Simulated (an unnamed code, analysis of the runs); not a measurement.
# Scatterers in a linear C chain, part 3 of 4

Wanted: T(E), conductance and thermopower of the chain with each of a few defects.

unnamed code; DFT RPBE, plane waves, PAW; relaxation of a chain's period (the session's first sound run).

So far, transmission at the energy nearest the Fermi level, one spin: step 5 (the open system, 16 atoms, defect one C replaced by Cs) 0.00216. Also channels at the energy nearest the Fermi level, one spin: step 3 (the wire at its relaxed period) 2.

## 6. Landauer integrals, 16 atoms

This step: Landauer integrals over the computed T(E), interpolated linearly between its energies (analysis of the runs above).

Conductance and thermopower are moments of T(E) over the thermal window; sliding the window along E stands for a gate that leaves T(E) rigid.

Numbers from this step:

```
conductance at 300 K, interpolated from T(E) : 0.002164 G₀
thermopower at 300 K                         : -1.391 μV/K
Lorenz number over L0                        : 0.9999
```

T(E) held rigid; rough near sharp steps of T(E). The conductance at 300 K by shift of the leads' level:

```csv
shift of the leads' level (eV),conductance at 300 K (G₀)
-1.50,0.00110
-1.25,0.00134
-1.00,0.00158
-0.75,0.00179
-0.50,0.00195
-0.25,0.00207
0.00,0.00216
0.25,0.00228
0.50,0.00246
0.75,0.00274
1.00,0.00317
1.25,0.00380
1.50,0.00473
```

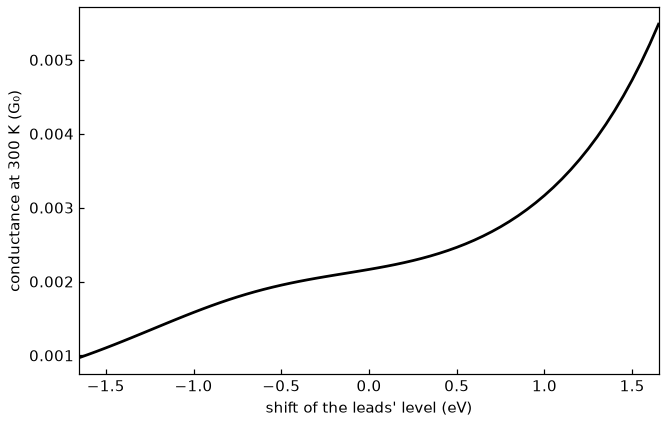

Conductance at 300 K, plotted against shift of the leads' level.

T(E) held rigid; rough near sharp steps of T(E). Table of thermopower at 300 K by shift of the leads' level:

| shift of the leads' level (eV) | thermopower at 300 K (μV/K) |
| --- | --- |
| -1.6 | -6.22 |
| -1.4 | -5.84 |
| -1.2 | -5.17 |
| -1.0 | -4.27 |
| -0.8 | -3.28 |
| -0.6 | -2.38 |
| -0.4 | -1.71 |
| -0.2 | -1.38 |
| 0.0 | -1.39 |
| 0.2 | -1.72 |
| 0.4 | -2.29 |
| 0.6 | -3.03 |
| 0.8 | -3.89 |
| 1.0 | -4.78 |
| 1.2 | -5.68 |
| 1.4 | -6.54 |
| 1.6 | -7.33 |

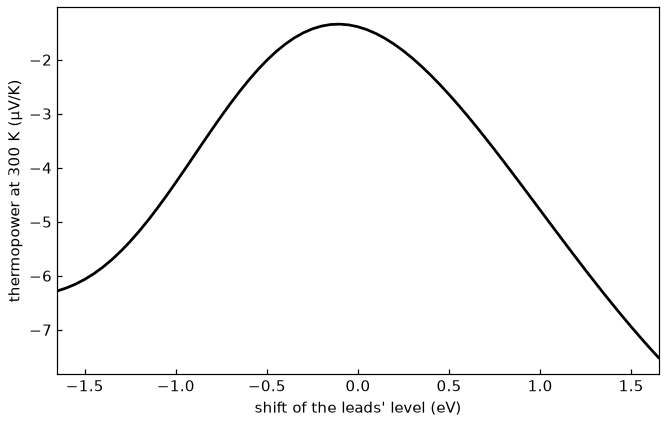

Thermopower at 300 K against shift of the leads' level.

The two levels move by half the bias each and T(E) is held rigid. The current from the zero-bias T(E) by bias:

```
bias (V)  current from the zero-bias T(E) (μA)
   0.000                                     0
   0.100                                0.0168
   0.200                                0.0335
   0.300                                0.0503
   0.400                                0.0671
   0.500                                0.0840
   0.600                                 0.101
   0.700                                 0.118
   0.800                                 0.135
   0.900                                 0.152
   1.000                                 0.169
   1.100                                 0.186
   1.200                                 0.203
   1.300                                 0.220
   1.400                                 0.238
   1.500                                 0.255
   1.600                                 0.273
   1.700                                 0.291
   1.800                                 0.309
   1.900                                 0.327
   2.000                                 0.345
```

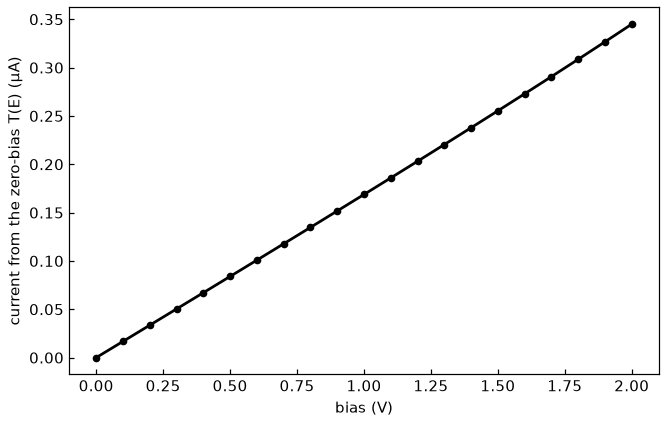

Current from the zero-bias T(E) against bias.

By hand, Mott's formula: S = −(π²k²T/3e) d ln T/dE, and π²k²T/3e = 7.33 μV/K × eV at 300 K. The computed T is 0.00213 at -0.075 eV and 0.00219 at +0.065 eV, so d ln T/dE ≈ 0.188 per eV and S ≈ -1.38 μV/K, against -1.39 from the integrals.

The thermopower is -1.39 μV/K. The Lorenz ratio is 1.00, where the Wiedemann-Franz law gives 1. Moving the level by up to 0.1 eV either way gives -1.5 to -1.3 μV/K.

## 7. Relaxing the junction, 17 atoms, defect Li placed at the side, top site

This step: DFT RPBE, plane waves, PAW; relaxation of a junction in a chain, ends held (unnamed code).

System of this step: linear C chain, Li placed at the side, top site. The cell holds 17 atoms: 16 C and 1 Li. Its edges and angles: a = 7.500 Å, b = 7.500 Å, c = 20.588 Å, α = 90.0°, β = 90.0°, γ = 90.0°. Regions: held atoms, 7 atoms (7 C); free atoms, 10 atoms (9 C and 1 Li). Vacuum lies along a and b. The structure's axis is c.

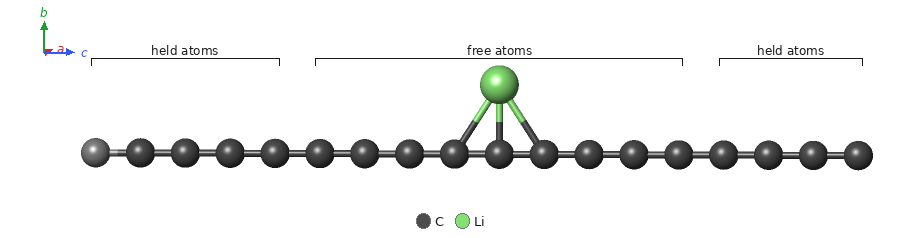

The cell of this step (carbon dark grey, lithium green). Some periodic images of atoms are drawn too.

10 atoms at the defect are free to relax, while 7 stay where the perfect chain has them, so that the ends still repeat as a lead.

File input.yaml:

```yaml
crystal:
  lattice:
    - [7.5, 0.0, 0.0]
    - [0.0, 7.5, 0.0]
    - [0.0, 0.0, 20.5876434099]
  atoms:
    - { symbol: C, position: [0.5, 0.5, 0.0] }
    - { symbol: C, position: [0.5, 0.5, 0.0625] }
    - { symbol: C, position: [0.5, 0.5, 0.125] }
    - { symbol: C, position: [0.5, 0.5, 0.1875] }
    - { symbol: C, position: [0.5, 0.5, 0.25] }
    - { symbol: C, position: [0.5, 0.5, 0.3125] }
    - { symbol: C, position: [0.5, 0.5, 0.375] }
    - { symbol: C, position: [0.5, 0.5, 0.4375] }
    - { symbol: C, position: [0.5, 0.5, 0.5] }
    - { symbol: C, position: [0.5, 0.5, 0.5625] }
    - { symbol: C, position: [0.5, 0.5, 0.625] }
    - { symbol: C, position: [0.5, 0.5, 0.6875] }
    - { symbol: C, position: [0.5, 0.5, 0.75] }
    - { symbol: C, position: [0.5, 0.5, 0.8125] }
    - { symbol: C, position: [0.5, 0.5, 0.875] }
    - { symbol: C, position: [0.5, 0.5, 0.9375] }
    - { symbol: Li, position: [0.5, 0.76384, 0.5] }
kpoints:
  mp_grid: { grid: [1, 1, 3] }
scf:
  occupations: { method: fermi_dirac, width: 0.05 }
hamiltonian:
  xc: rpbe
relax:
  constraints: [{ sites: [0, 1, 2, 3, 13, 14, 15] }]
  f_tol: 0.03
  max_steps: 40
```

Command:

```
$ dft run input.yaml --threads 4 --pin off --max-ram 8192MiB --backend cpu --events-out ev --progress --plain --runs-dir out
```

Numbers of over 12 decimals in the logs are rounded to 6 here.

Output:

```text
[...]
Crystal: 17 atoms, lattice volume = 1158.055 Å³
Basis set: ecut = 420 eV, 22709 PW (Γ), exchange–correlation on 108×108×288 points (8 copies of the dense FFT grid, shifted against one another)
Bands: 51, of which v1, the nominal top of the filled ones, is band 34 counted from 1 (33 counted from 0)
Symmetry: 4 space group operations
[...]
k-points: 2 of 3
[...]
SCF iter   1: F=—  HF=-4227.791157 eV  |F-HF|=—  |Δ(HF+E_count)|=         —  Δρ=3.71e-3  dr2=1.35e0  ethr=1.77e-3  ⟨swp⟩=11.0  Hψ=635  notcnv=0  defer=15
[...]
SCF iter   6: F=-4227.592201 eV  HF=-4227.592200 eV  |F-HF|=5.06e-7  |Δ(HF+E_count)|=   2.40e-5  Δρ=2.28e-5  dr2=8.19e-6  ethr=3.36e-8  ⟨swp⟩=4.0  Hψ=374  notcnv=0
SCF 1 converged in 6 iterations: F = -4227.592201 eV  dr2 = 8.19e-6
[...]
relax step   1: F+E_penalty+E_count = -4227.59220050 eV  Δ(F+E_penalty+E_count) = +0.000e0 eV  max|allowed force component| = 6.947e-1 eV/Å  Δτ_max = 0.0000 Å  (6 SCF iters, dr2 threshold 2.25e-5 eV, accepted)
[...]
SCF iter   5: F=-4227.610231 eV  HF=-4227.610231 eV  |F-HF|=2.71e-7  |Δ(HF+E_count)|=   2.31e-6  Δρ=8.17e-6  dr2=1.20e-6  ethr=4.50e-8  ⟨swp⟩=4.0  Hψ=295  notcnv=0
SCF 2 converged in 5 iterations: F = -4227.610231 eV  dr2 = 1.20e-6
relax step   2: F+E_penalty+E_count = -4227.61023097 eV  Δ(F+E_penalty+E_count) = -1.803e-2 eV  max|allowed force component| = 6.034e-1 eV/Å  Δτ_max = 0.0450 Å  (5 SCF iters, dr2 threshold 3.02e-5 eV, accepted)
[...]
SCF iter   5: F=-4227.632613 eV  HF=-4227.632619 eV  |F-HF|=5.49e-6  |Δ(HF+E_count)|=   4.38e-6  Δρ=1.22e-5  dr2=7.83e-6  ethr=3.40e-8  ⟨swp⟩=5.0  Hψ=314  notcnv=0
SCF 3 converged in 5 iterations: F = -4227.632613 eV  dr2 = 7.83e-6
relax step   3: F+E_penalty+E_count = -4227.63261334 eV  Δ(F+E_penalty+E_count) = -2.238e-2 eV  max|allowed force component| = 3.891e-1 eV/Å  Δτ_max = 0.1325 Å  (5 SCF iters, dr2 threshold 2.28e-5 eV, accepted)
[...]
relax step   4: F+E_penalty+E_count = -4227.66697343 eV  Δ(F+E_penalty+E_count) = -3.436e-2 eV  max|allowed force component| = 2.050e-1 eV/Å  Δτ_max = 0.1272 Å  (6 SCF iters, dr2 threshold 6.30e-5 eV, accepted)
[...]
relax step   5: F+E_penalty+E_count = -4227.67688305 eV  Δ(F+E_penalty+E_count) = -9.910e-3 eV  max|allowed force component| = 4.018e-2 eV/Å  Δτ_max = 0.1039 Å  (6 SCF iters, dr2 threshold 1.17e-5 eV, accepted)
[...]
relax step   6: F+E_penalty+E_count = -4227.67793317 eV  Δ(F+E_penalty+E_count) = -1.050e-3 eV  max|allowed force component| = 2.969e-2 eV/Å  Δτ_max = 0.0486 Å  (7 SCF iters, accepted)
SCF iter   1: F=—  HF=-4227.693463 eV  |F-HF|=—  |Δ(HF+E_count)|=         —  Δρ=2.26e-3  dr2=4.77e-2  ethr=6.75e-4  ⟨swp⟩=4.5  Hψ=266  notcnv=0  defer=18
[...]
SCF iter   7: F=-4227.678268 eV  HF=-4227.678268 eV  |F-HF|=7.70e-9  |Δ(HF+E_count)|=   1.08e-7  Δρ=1.63e-6  dr2=4.19e-8  ethr=1.49e-10  ⟨swp⟩=5.0  Hψ=350  notcnv=0
SCF 7 converged in 7 iterations: F = -4227.678268 eV  dr2 = 4.19e-8
relax step   7: F+E_penalty+E_count = -4227.67826769 eV  Δ(F+E_penalty+E_count) = -3.345e-4 eV  max|allowed force component| = 1.511e-2 eV/Å  Δτ_max = 0.0402 Å  (7 SCF iters, accepted)
SCF converged after 7 iterations
Free energy (F): -4227.678268 eV
[...]
Internal energy: -4227.635339 eV  (E = F + TS)
E sigma→0 (E₀):  -4227.656803 eV
Entropy (-TS):   -0.042929 eV (-2.525 meV/atom)
Fermi energy:    -3.137960 eV
[...]
--- Forces (eV/Å), atoms counted from 1 ---
  atom   1  C      0.00000000    -0.00277139     0.00000000
  atom   2  C     -0.00000000     0.01109433     0.01435286
  atom   3  C      0.00000000     0.03194001    -0.05876562
  atom   4  C      0.00000000    -0.03812033    -0.01812472
  atom   5  C      0.00000000    -0.00548667     0.01399645
  atom   6  C      0.00000000     0.00520541    -0.00062481
  atom   7  C      0.00000000    -0.00138610     0.01511473
  atom   8  C      0.00000000    -0.00307218    -0.00268165
  atom   9  C      0.00000000     0.01138402     0.00000000
  atom  10  C      0.00000000    -0.00307218     0.00268165
  atom  11  C      0.00000000    -0.00138610    -0.01511473
  atom  12  C      0.00000000     0.00520541     0.00062481
  atom  13  C      0.00000000    -0.00548667    -0.01399645
  atom  14  C      0.00000000    -0.03812033     0.01812472
  atom  15  C     -0.00000000     0.03194001     0.05876562
  atom  16  C     -0.00000000     0.01109433    -0.01435286
  atom  17  Li     0.00000000    -0.00875315     0.00000000
  max |Σ_I F_I| component: 2.08e-4 eV/Å
--- Relaxed structure (7 steps of the walk, 7 accepted, 0 SCFs on fresh bases) ---
  F+E_penalty+E_count = -4227.67826769 eV   max|allowed force component| = 1.511e-2 eV/Å
  atoms:
    - { symbol: C, position: [0.5, 0.5, 0.0] }
    - { symbol: C, position: [0.5, 0.5, 0.0625] }
    - { symbol: C, position: [0.5, 0.5, 0.125] }
    - { symbol: C, position: [0.5, 0.5, 0.187500] }
    - { symbol: C, position: [0.5, 0.494963, 0.249925] }
    - { symbol: C, position: [0.5, 0.486176, 0.312406] }
    - { symbol: C, position: [0.5, 0.472644, 0.374717] }
    - { symbol: C, position: [0.5, 0.461802, 0.437502] }
    - { symbol: C, position: [0.5, 0.434677, 0.5] }
    - { symbol: C, position: [0.5, 0.461802, 0.562498] }
    - { symbol: C, position: [0.5, 0.472644, 0.625283] }
    - { symbol: C, position: [0.5, 0.486176, 0.687594] }
    - { symbol: C, position: [0.5, 0.494963, 0.750075] }
    - { symbol: C, position: [0.5, 0.5, 0.812500] }
    - { symbol: C, position: [0.5, 0.5, 0.875] }
    - { symbol: C, position: [0.5, 0.5, 0.9375] }
    - { symbol: Li, position: [0.5, 0.705542, 0.5] }
```

Wall time 16 s (4 threads of AMD EPYC 7B13 (Zen 3), shared host); peak memory 1 GiB.

Relaxation path:

```
step  energy less that of the first step (eV)  largest force component (eV/Å)
   1                                   0.0000                          0.6947
   2                                  -0.0180                          0.6034
   3                                  -0.0404                          0.3891
   4                                  -0.0748                          0.2050
   5                                  -0.0847                          0.0402
   6                                  -0.0857                          0.0297
   7                                  -0.0861                          0.0151
```

The run keeps the 4 symmetry operations that it works with, so distortions that break them were not tested.

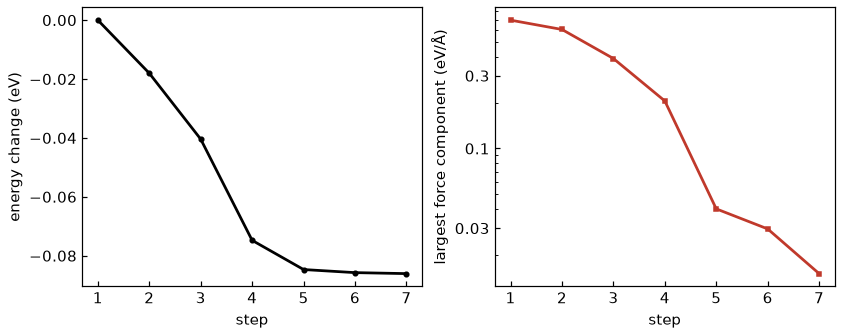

Energy and largest force along the relaxation.

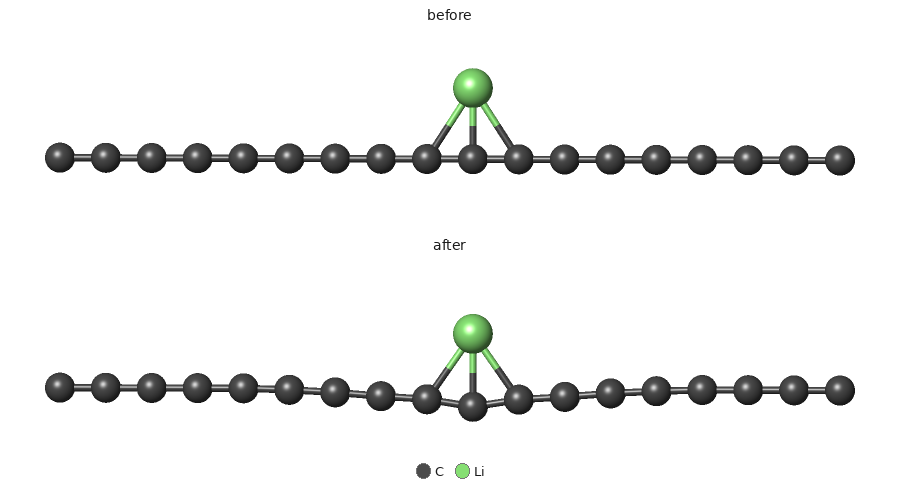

The structure before and after the relaxation, drawn at the same scale.

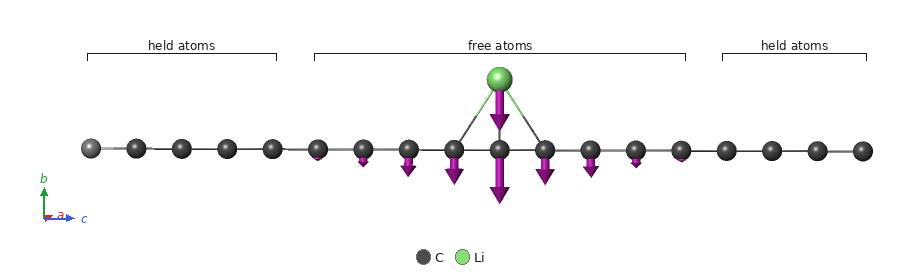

Displacements in the relaxation, exaggerated; the longest in the cell stands for 0.49 Å. Some periodic images of atoms are drawn too.

The atoms that moved most (Å):

```
atom     dx      dy      dz  length
  C9  0.000  -0.490   0.000   0.490
Li17  0.000  -0.437   0.000   0.437
 C10  0.000  -0.286   0.000   0.286
  C8  0.000  -0.286   0.000   0.286
 C11  0.000  -0.205   0.006   0.205
  C7  0.000  -0.205  -0.006   0.205
  C6  0.000  -0.104  -0.002   0.104
 C12  0.000  -0.104   0.002   0.104
```

This step gave:

```yaml
energy_at_zero_smearing: -4227.6568 eV
```

The largest force component on a free atom ends at 0.015 eV/Å, under the limit of 0.03. Li ends nearest to C at 2.03 Å, C at 2.24 Å and C at 2.24 Å. 1 atom of the wire itself, hydrogen apart, moved by over 0.45 Å, up to 0.49 Å.

## 8. Transmission between the leads, 17 atoms, defect Li placed at the side, top site

This step: DFT RPBE, plane waves, PAW; transmission of a junction in a chain (unnamed code).

The transmission is computed for this geometry in the same way.

File input.yaml:

```yaml
crystal:
  lattice:
    - [7.5, 0.0, 0.0]
    - [0.0, 7.5, 0.0]
    - [0.0, 0.0, 20.5876434099]
  atoms:
    - { symbol: C, position: [0.5, 0.5, 0.0] }
    - { symbol: C, position: [0.5, 0.5, 0.0625] }
    - { symbol: C, position: [0.5, 0.5, 0.125] }
    - { symbol: C, position: [0.5, 0.5, 0.1875] }
    - { symbol: C, position: [0.5, 0.4949625758, 0.2499246088] }
    - { symbol: C, position: [0.5, 0.4861761469, 0.3124056354] }
    - { symbol: C, position: [0.5, 0.4726438836, 0.3747172791] }
    - { symbol: C, position: [0.5, 0.4618024506, 0.437501603] }
    - { symbol: C, position: [0.5, 0.4346773091, 0.5] }
    - { symbol: C, position: [0.5, 0.4618024506, 0.562498397] }
    - { symbol: C, position: [0.5, 0.4726438836, 0.6252827209] }
    - { symbol: C, position: [0.5, 0.4861761469, 0.6875943646] }
    - { symbol: C, position: [0.5, 0.4949625758, 0.7500753912] }
    - { symbol: C, position: [0.5, 0.5, 0.8125] }
    - { symbol: C, position: [0.5, 0.5, 0.875] }
    - { symbol: C, position: [0.5, 0.5, 0.9375] }
    - { symbol: Li, position: [0.5, 0.7055423756, 0.5] }
kpoints:
  mp_grid: { grid: [1, 1, 6] }
scf:
  occupations: { method: fermi_dirac, width: 0.05 }
hamiltonian:
  xc: rpbe
output:
  transmission:
    e_range: [-2, 2]
    de: 0.035
    kmesh: [1, 1]
    reduced_basis: true
    leads: [[15, 0]]
  dos: { projected: true, e_range: [-4, 3] }
  write_potential: true
  write_density: true
  volumetric_format: npy
```

Output:

```text
[...]
Crystal: 17 atoms, lattice volume = 1158.055 Å³
Basis set: ecut = 420 eV, 22709 PW (Γ)
Bands: 51, of which v1, the nominal top of the filled ones, is band 34 counted from 1 (33 counted from 0)
Symmetry: 4 space group operations
[...]
k-points: 4 of 6
[...]
SCF iter   1: F=—  HF=-4227.801530 eV  |F-HF|=—  |Δ(HF+E_count)|=         —  Δρ=3.39e-3  dr2=9.93e-1  ethr=1.77e-3  ⟨swp⟩=11.5  Hψ=1319  notcnv=0  defer=26
[...]
SCF iter   7: F=-4227.663121 eV  HF=-4227.663121 eV  |F-HF|=2.78e-8  |Δ(HF+E_count)|=   5.17e-7  Δρ=1.08e-6  dr2=1.44e-8  ethr=1.49e-10  ⟨swp⟩=24.0  Hψ=1500  notcnv=0
SCF 1 converged in 7 iterations: F = -4227.663121 eV  dr2 = 1.44e-8
[...]
transmission: 26 of 156 steps passed
transmission: 52 of 156 steps passed
[...]
transmission: 156 of 156 steps passed
[...]
SCF converged after 7 iterations
Free energy (F): -4227.663121 eV
[...]
Internal energy: -4227.632842 eV  (E = F + TS)
E sigma→0 (E₀):  -4227.647981 eV
Entropy (-TS):   -0.030279 eV (-1.781 meV/atom)
Fermi energy:    -2.910946 eV
[...]
--- Band table (eV) ---
  k-point 0: bands = [... 30 lower, -5.4716, -3.3623, -3.3014, -3.2048, -3.1961, -1.5178, -0.5587, -0.4194, ... 13 higher]
  k-point 1: bands = [... 30 lower, -5.1440, -3.7477, -3.6225, -2.9018, -2.7624, -1.5310, -0.9680, -0.8595, ... 13 higher]
  k-point 2: bands = [... 30 lower, -4.7893, -4.1465, -4.0281, -2.4620, -2.3088, -1.6447, -1.3568, -1.3301, ... 13 higher]
  k-point 3: bands = [... 30 lower, -4.5054, -4.4264, -4.4079, -2.0254, -2.0145, -1.8434, -1.8369, -1.4096, ... 13 higher]
--- Transmission ---
  basis      : 497 plane waves across, 26 finite elements along
  points     : 1, standing for a mesh of 1 x 1
[...]
filled         : 71.3 meV over the level at which it is neutral
    channels       : 2.000000e0 a spin
[...]
junction   : crystal 0 to crystal 0, 0.11 to 19.41 Å
    transmission   : 1.994756e0 a spin
[...]
conductance    : 2.7477e14 S/m² at 300 K (2.7477e14 on every other energy)
[...]
resistance     : 9.5093e-6 Ω µm² beyond half of each lead's own
```

It took 23 s on 4 threads; peak memory 1.4 GiB; 76 s of CPU time.

Numbers from this step:

```
energy at zero smearing                                      : -4227.6480 eV
transmission at the energy nearest the Fermi level, one spin : 1.995
step of the lead's Hamiltonian                               : 29.4 meV
conductance of the junction                                  : 1.995 G₀
```

The transmission, one spin by energy, zero at the Fermi level:

| energy (eV) | transmission, one spin |
| --- | --- |
| -2.000 | 1.99 |
| -1.510 | 1.99 |
| -0.985 | 1.99 |
| -0.495 | 1.99 |
| -0.005 | 1.99 |
| 0.485 | 2.00 |
| 1.010 | 2.00 |
| 1.500 | 1.60 |

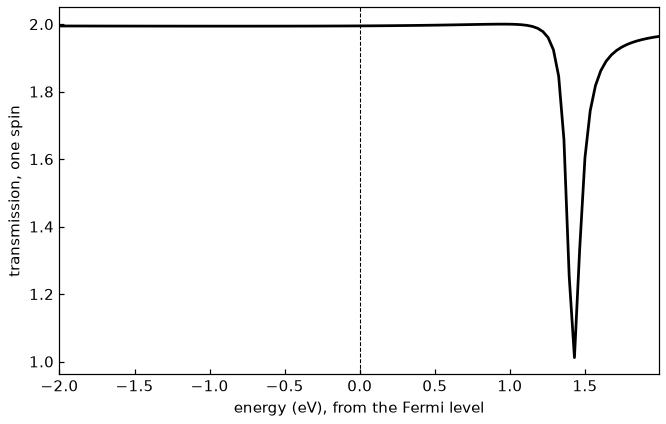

Transmission, one spin, plotted against energy.

The open channels of the lead, one spin stays at 2 for energy from -2 to 1.99 eV.

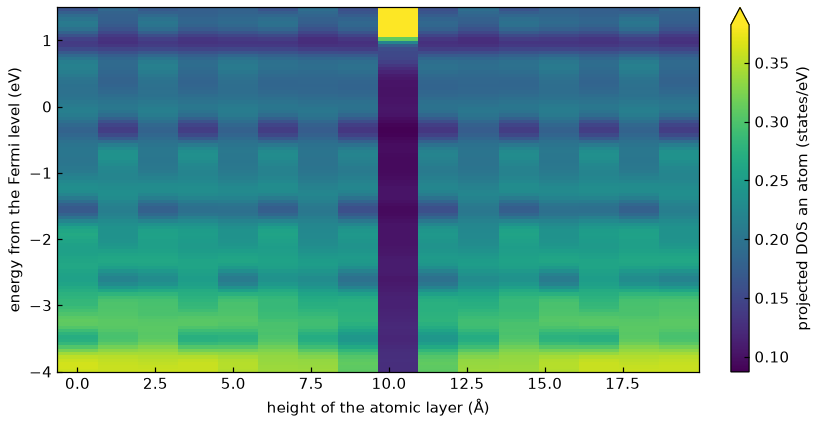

Projected DOS an atom over height of the atomic layer and energy from the Fermi level. Layers: C C C C C C C C LiC C C C C C C C (hydrogen named only where alone); broadened by a Gaussian of 0.15 eV, since few k-points sample the long cell.

The conductance is 1.99 G₀, with 2 channels a spin open in the lead. The lead's Hamiltonian steps by 29.4 meV, which the program calls too much for a lead.

(Part 3 of 4 ends here.)

[Logs are printed without paths, hosts, clocks, repeated set-up lines and the standing remarks that a program may print on its own settings, such as how far it seeks lower states.]

[Hosts, paths, dates, database ids (printed as entryN), source tags and the programs' standing remarks are cut or masked in the printed files.]
